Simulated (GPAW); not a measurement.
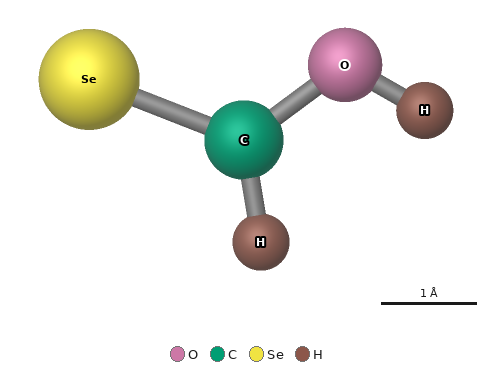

Fig. 1: The input geometry (ball-and-stick view, seen on its broad side). Bond lengths as drawn: C–H 1.09 Å, C–O 1.33 Å, C–Se 1.75 Å and H–O 0.97 Å.

## Run report: CH2OSe, spin states calculation (part 1 of 2)

CH2OSe, SMILES OC=[Se], computed with WC/real-space grid, scalar-relativistic datasets (GPAW 26.7.0).

The geometry comes from this level: GFN2-xTB.

## Input (spin.py)
```python
from ase.io import read
from gpaw import GPAW, setup_paths
from gpaw.atom.configurations import parameters
from gpaw.atom.generator import Generator
from gpaw.utilities.adjust_cell import adjust_cell

# Structure
system = read('CH2OSe.sdf')
adjust_cell(system, 5.0, h=0.3)

# PAW datasets for this functional
for symbol in ['C', 'H', 'O', 'Se']:
    Generator(symbol, xcname='WC', scalarrel=True, nofiles=True, txt=None).run(**parameters[symbol])
setup_paths.insert(0, '.')

energies = {}
for name, charge, unpaired in [('singlet', 0, 0), ('triplet', 0, 2), ('quintet', 0, 4)]:
    system.set_initial_magnetic_moments([unpaired / len(system)] * len(system))
    calculator = GPAW(mode='fd',
                      mixer={'name': 'pulay', 'beta': 0.4, 'nmaxold': 5, 'weight': 1.0},
                      occupations={'name': 'methfessel-paxton', 'width': 0.2, 'fixmagmom': unpaired > 0},
                      xc='WC',
                      charge=charge,
                      poissonsolver={'name': 'MomentCorrectionPoissonSolver', 'poissonsolver': 'fast', 'moment_corrections': 9},
                      h=0.3,
                      symmetry='off',
                      maxiter=60,
                      txt='-')
    system.calc = calculator
    energies[name] = system.get_potential_energy()
    print(f'{name:10} {energies[name]:12.5f} eV')

lowest = min(energies, key=energies.get)
for name, e in energies.items():
    print(f'{name:10} {e - energies[lowest]:8.3f} eV above the lowest')
```

## File CH2OSe.sdf
```

     RDKit          3D

  5  4  0  0  0  0  0  0  0  0999 V2000
   -0.5734   -0.8245   -0.0549 O   0  0  0  0  0  0  0  0  0  0  0  0
    0.2461    0.2105    0.0719 C   0  0  0  0  0  0  0  0  0  0  0  0
    1.7393    0.1070    0.9774 Se  0  0  0  0  0  2  0  0  0  0  0  0
   -1.3623   -0.6330   -0.5796 H   0  0  0  0  0  0  0  0  0  0  0  0
   -0.0497    1.1399   -0.4148 H   0  0  0  0  0  0  0  0  0  0  0  0
  2  1  1  0
  3  2  2  0
  4  1  1  0
  5  2  1  0
M  END
$$$$
```

Run as:
```bash
python spin.py > spin.log
```

## The program's output
```
__  _  _
 | _ |_)|_||  |
 |__||  | ||/\| - 26.7.0

units:  Angstrom and eV
cores:  1
OpenMP: False

Versions:
  Python: 3.12.14
  ASE:    3.29.0
  Numpy:  2.5.5
  Scipy:  1.18.1
  Libxc:  7.0.0

        _gpaw.cpython-312-aarch64-linux-gnu.so

Input parameters:
  mode=FD(),
  charge=0.0,
  h=0.3,
  maxiter=60,
  mixer=Pulay(name='pulay', nmaxold=5, beta=0.4, weight=1.0, sigma=0.015, g_ss=None),
  occupations=Occupations(name='methfessel-paxton', width=0.2, fixmagmom=False),
  poissonsolver=PoissonSolver(name='MomentCorrectionPoissonSolver', poissonsolver='fast', moment_corrections=9),
  symmetry=Symmetry(point_group=False, time_reversal=False),
  xc=XC(name='WC')

Diagonalizing LCAO Hamiltonian
Converting LCAO to fd mode
        .-------------------------------.
       /|                               |
      / |                               |
     /  |                               |
    /   |                               |
   /    |                               |
  /     |                               |
 *      |                               |
 |      |                               |
 |      |                               |
 |      |               Se              |
 |      |           HC                  |
 |      |       H O                     |
 |      |                               |
 |      |                               |
 |      .-------------------------------.
 |     /                               /
 |    /                               /
 |   /                               /
 |  /                               /
 | /                               /
 |/                               /
 *-------------------------------*

Atoms  # Å, Bohr magnetons
|   | symbol |        x |        y |        z |    initial magnetic moments |
|---|--------|----------|----------|----------|-----------------------------|
| 0 |      O | 5.838100 | 5.017800 | 5.746200 | ( 0.0000,  0.0000,  0.0000) |
| 1 |      C | 6.657600 | 6.052800 | 5.873000 | ( 0.0000,  0.0000,  0.0000) |
| 2 |     Se | 8.150800 | 5.949300 | 6.778500 | ( 0.0000,  0.0000,  0.0000) |
| 3 |      H | 5.049200 | 5.209300 | 5.221500 | ( 0.0000,  0.0000,  0.0000) |
| 4 |      H | 6.361800 | 6.982200 | 5.386300 | ( 0.0000,  0.0000,  0.0000) |

Unit cell  # Å
| periodic |         x |         y |         z |   lengths |    angles |
|----------|-----------|-----------|-----------|-----------|-----------|
|       no | 13.200000 |  0.000000 |  0.000000 | 13.200000 | 90.000000 |
|       no |  0.000000 | 12.000000 |  0.000000 | 12.000000 | 90.000000 |
|       no |  0.000000 |  0.000000 | 12.000000 | 12.000000 | 90.000000 |

Number of symmetries: 1
Symmetry operations  # r_c * U_cc + t_c -> r_c
|   | kind |            matrix            |
|---|------|------------------------------|
| 0 |  E   |  1, 0, 0,  0, 1, 0,  0, 0, 1 |

BZ-sampling:
  Number of BZ points: 1
  Number of IBZ points: 1

  Monkhorst-Pack size: [1, 1, 1]
  Monkhorst-Pack shift: [0, 0, 0]

K-points  # in reciprocal-cell coordinates
|   |                                coordinates |     weight |
|---|--------------------------------------------|------------|
| 0 | (  0.00000000,   0.00000000,   0.00000000) | 1.00000000 |

Uniform wave function grid shape: (np.int64(43), np.int64(39), np.int64(39))
Spin-components: 1 (collinear spins)
Bands:           14
Projectors:      21
Spin-degeneracy: 2
Datatype:        float64

  Storage: CPU
  Wave functions: 7_325_136 bytes (7_325_136 per core)

Parallelization:
  kpt:    1
  domain: 1
  band:   1

Density:
  Valence electrons: 18.0
  Components: 1
  Grid points: [44 40 40]
  Charge: 0.0  # |e|

Potential:
  Grid points: [44 40 40]

species:
  O:
    name:    Oxygen
    Z:       8.0
    valence: 6
    core:    2
    charge:  0.0  # [|e|]
    file:    O.WC
    compensation charges:
      type: gauss
      rc: 0.21  # [Å]
      lmax: 2
    cutoffs:
      filter: 1.17  # [Å]
      core: 0.83  # [Å]
    projectors
    | kind |    occ | energy [eV] | rcut [Å] |
    |------|--------|-------------|----------|
    |   2s |  2.000 |     -23.826 |    0.688 |
    |   2p |  4.000 |      -9.000 |    0.598 |
    |    s |        |       3.386 |    0.688 |
    |    p |        |      18.211 |    0.598 |
    |    d |        |       0.000 |    0.619 |

    Using partial waves for O as LCAO basis

  C:
    name:    Carbon
    Z:       6.0
    valence: 4
    core:    2
    charge:  0.0  # [|e|]
    file:    C.WC
    compensation charges:
      type: gauss
      rc: 0.20  # [Å]
      lmax: 2
    cutoffs:
      filter: 1.14  # [Å]
      core: 1.14  # [Å]
    projectors
    | kind |    occ | energy [eV] | rcut [Å] |
    |------|--------|-------------|----------|
    |   2s |  2.000 |     -13.666 |    0.635 |
    |   2p |  2.000 |      -5.241 |    0.635 |
    |    s |        |      13.545 |    0.635 |
    |    p |        |      21.971 |    0.635 |
    |    d |        |       0.000 |    0.635 |

    Using partial waves for C as LCAO basis

  Se:
    name:    Selenium
    Z:       34.0
    valence: 6
    core:    28
    charge:  0.0  # [|e|]
    file:    Se.WC
    compensation charges:
      type: gauss
      rc: 0.27  # [Å]
      lmax: 2
    cutoffs:
      filter: 1.77  # [Å]
      core: 2.67  # [Å]
    projectors
    | kind |    occ | energy [eV] | rcut [Å] |
    |------|--------|-------------|----------|
    |   4s |  2.000 |     -17.303 |    0.847 |
    |   4p |  4.000 |      -6.511 |    1.005 |
    |    s |        |       9.908 |    0.847 |
    |    p |        |      20.701 |    1.005 |
    |    d |        |       0.000 |    0.847 |

    Using partial waves for Se as LCAO basis

  H:
    name:    Hydrogen
    Z:       1.0
    valence: 1
    core:    0
    charge:  0.0  # [|e|]
    file:    H.WC
    compensation charges:
      type: gauss
      rc: 0.15  # [Å]
      lmax: 2
    cutoffs:
      filter: 0.85  # [Å]
      core: 0.53  # [Å]
    projectors
    | kind |    occ | energy [eV] | rcut [Å] |
    |------|--------|-------------|----------|
    |   1s |  1.000 |      -6.369 |    0.476 |
    |    s |        |      20.842 |    0.476 |
    |    p |        |       0.000 |    0.476 |

    Using partial waves for H as LCAO basis

Reference energy: -69176.703612  # eV

eigensolver:
  PPCG
  Converge bands: occupied
  niter=2

density mixing:
  Pulay-Mixer
  Linear mixing parameters: 0.4
  Old densities: 5
  No metric

occupation numbers:
  Methfessel-Paxton:
    width: 0.2000  # eV
    order: 0

FastPoissonSolver using
    Stencil: 6*3+1=19 point O(h^6) finite-difference Laplacian
    FFT axes: []
    FST axes: [np.int64(1), np.int64(2), np.int64(0)]

    1 moment corrections:
      [center] range(0, 9)
xc functional:
  name: WC with 2 nearest neighbor stencil
interpolation: tri-quintic # 5. degree polynomial

Initialization done in: 1.311 s

convergence criteria:
- Maximum [total energy] change in last 3 cyles: 0.0005 eV / valence electron
- Maximum integral of absolute [dens]ity change: 0.0001 electrons / valence electron
- Maximum integral of absolute [eigenst]ate change: 4e-08 eV^2 / valence electron
maximum number of iterations: 60

SCF iterations
|iter     |     time |      energy | eigst |  dens |
|---------|----------|-------------|-------|-------|
|iter:   1| 00:00:02 |  -27.730179 | +0.99 |       |
|iter:   2| 00:00:02 |  -26.403642 | +0.18 | -0.78 |
|iter:   3| 00:00:03 |  -26.063602 | -0.35 | -1.03 |
|iter:   4| 00:00:03 |  -25.998662 | -0.93 | -1.26 |
|iter:   5| 00:00:03 |  -25.971963 | -1.58 | -1.61 |
|iter:   6| 00:00:04 |  -25.971154 | -2.43 | -2.23 |
|iter:   7| 00:00:04 |  -25.971178c| -3.18 | -2.68 |
|iter:   8| 00:00:05 |  -25.971200c| -3.82 | -3.07 |
|iter:   9| 00:00:05 |  -25.971202c| -4.40 | -3.43 |
|iter:  10| 00:00:05 |  -25.971203c| -4.93 | -3.89 |
|iter:  11| 00:00:06 |  -25.971204c| -5.41 | -4.28c|
|iter:  12| 00:00:06 |  -25.971204c| -5.93 | -4.60c|
|iter:  13| 00:00:07 |  -25.971204c| -6.35 | -4.85c|
|iter:  14| 00:00:07 |  -25.971205c| -6.89 | -5.11c|
|iter:  15| 00:00:07 |  -25.971205c| -7.27 | -5.45c|
|iter:  16| 00:00:08 |  -25.971205c| -7.47c| -5.67c|

Converged in 16 steps
SCF loop duration: 6.088 s (0.381 s/step)
Energy contributions relative to reference atoms: (reference = -69176.703612)

Energy contributions:
  Kinetic:          39.230018
  Coulomb:         -42.570675
  Zero:              2.304262
  External:          0.000000
  Xc:              -24.934810
  Entropy:          -0.000000
  Spinorbit:         0.000000
  ----------------------------
  Free energy:     -25.971205
  Extrapolated:    -25.971205

dipole moment: (-0.633809, 0.137685, -0.414181)  # |e|*Ang

Fermi level: -4.235
Eigenvalues  # (at kpt = [0.000, 0.000, 0.000])
| band index |      eig [eV] | occ [0-2] |
|------------|---------------|-----------|
|          0 |       -27.786 |     2.000 |
|          1 |       -19.135 |     2.000 |
|          2 |       -15.941 |     2.000 |
|          3 |       -14.277 |     2.000 |
|          4 |       -10.862 |     2.000 |
|          5 |       -10.544 |     2.000 |
|          6 |        -8.753 |     2.000 |
|          7 |        -6.320 |     2.000 |
|          8 |        -5.193 |     2.000 |
|          9 |        -2.659 |     0.000 |
|         10 |        -1.201 |     0.000 |
|         11 |         0.090 |     0.000 |
|         12 |         0.382 |     0.000 |
|         13 |         0.815 |     0.000 |

Gap: 2.534 eV
Transition (v -> c):
  (s=0, k=0, n=8, [0.00, 0.00, 0.00]) -> (s=0, k=0, n=9, [0.00, 0.00, 0.00])
No difference between direct/indirect transitions
vacuum-level: 0.000  # V
singlet       -25.97120 eV
  __  _  _
 | _ |_)|_||  |
 |__||  | ||/\| - 26.7.0

units:  Angstrom and eV
cores:  1
OpenMP: False

Versions:
  Python: 3.12.14
  ASE:    3.29.0
  Numpy:  2.5.5
  Scipy:  1.18.1
  Libxc:  7.0.0

        _gpaw.cpython-312-aarch64-linux-gnu.so

Input parameters:
  mode=FD(),
  charge=0.0,
  h=0.3,
  maxiter=60,
  mixer=Pulay(name='pulay', nmaxold=5, beta=0.4, weight=1.0, sigma=0.015, g_ss=None),
  occupations=Occupations(name='methfessel-paxton', width=0.2, fixmagmom=True),
  poissonsolver=PoissonSolver(name='MomentCorrectionPoissonSolver', poissonsolver='fast', moment_corrections=9),
  symmetry=Symmetry(point_group=False, time_reversal=False),
  xc=XC(name='WC')

Diagonalizing LCAO Hamiltonian
Converting LCAO to fd mode
        .-------------------------------.
       /|                               |
      / |                               |
     /  |                               |
    /   |                               |
   /    |                               |
  /     |                               |
 *      |                               |
 |      |                               |
 |      |                               |
 |      |               Se              |
 |      |           HC                  |
 |      |       H O                     |
 |      |                               |
 |      |                               |
 |      .-------------------------------.
 |     /                               /
 |    /                               /
 |   /                               /
 |  /                               /
 | /                               /
 |/                               /
 *-------------------------------*

Atoms  # Å, Bohr magnetons
|   | symbol |        x |        y |        z |    initial magnetic moments |
|---|--------|----------|----------|----------|-----------------------------|
| 0 |      O | 5.838100 | 5.017800 | 5.746200 | ( 0.0000,  0.0000,  0.4000) |
| 1 |      C | 6.657600 | 6.052800 | 5.873000 | ( 0.0000,  0.0000,  0.4000) |
| 2 |     Se | 8.150800 | 5.949300 | 6.778500 | ( 0.0000,  0.0000,  0.4000) |
| 3 |      H | 5.049200 | 5.209300 | 5.221500 | ( 0.0000,  0.0000,  0.4000) |
| 4 |      H | 6.361800 | 6.982200 | 5.386300 | ( 0.0000,  0.0000,  0.4000) |

Unit cell  # Å
| periodic |         x |         y |         z |   lengths |    angles |
|----------|-----------|-----------|-----------|-----------|-----------|
|       no | 13.200000 |  0.000000 |  0.000000 | 13.200000 | 90.000000 |
|       no |  0.000000 | 12.000000 |  0.000000 | 12.000000 | 90.000000 |
|       no |  0.000000 |  0.000000 | 12.000000 | 12.000000 | 90.000000 |

Number of symmetries: 1
Symmetry operations  # r_c * U_cc + t_c -> r_c
|   | kind |            matrix            |
|---|------|------------------------------|
| 0 |  E   |  1, 0, 0,  0, 1, 0,  0, 0, 1 |

BZ-sampling:
  Number of BZ points: 1
  Number of IBZ points: 1

  Monkhorst-Pack size: [1, 1, 1]
  Monkhorst-Pack shift: [0, 0, 0]

K-points  # in reciprocal-cell coordinates
|   |                                coordinates |     weight |
|---|--------------------------------------------|------------|
| 0 | (  0.00000000,   0.00000000,   0.00000000) | 1.00000000 |

Uniform wave function grid shape: (np.int64(43), np.int64(39), np.int64(39))
Spin-components: 2 (collinear spins)
Bands:           14
Projectors:      21
Spin-degeneracy: 1
Datatype:        float64

  Storage: CPU
  Wave functions: 14_650_272 bytes (14_650_272 per core)

Parallelization:
  kpt:    1
  domain: 1
  band:   1

Density:
  Valence electrons: 18.0
  Components: 2
  Grid points: [44 40 40]
  Charge: 0.0  # |e|

Potential:
  Grid points: [44 40 40]
```

The GPAW run behind this (5 atoms in its input) took 40 s (wall time) on one thread of Arm Neoverse V2. The host was shared with other jobs, which can slow a run.
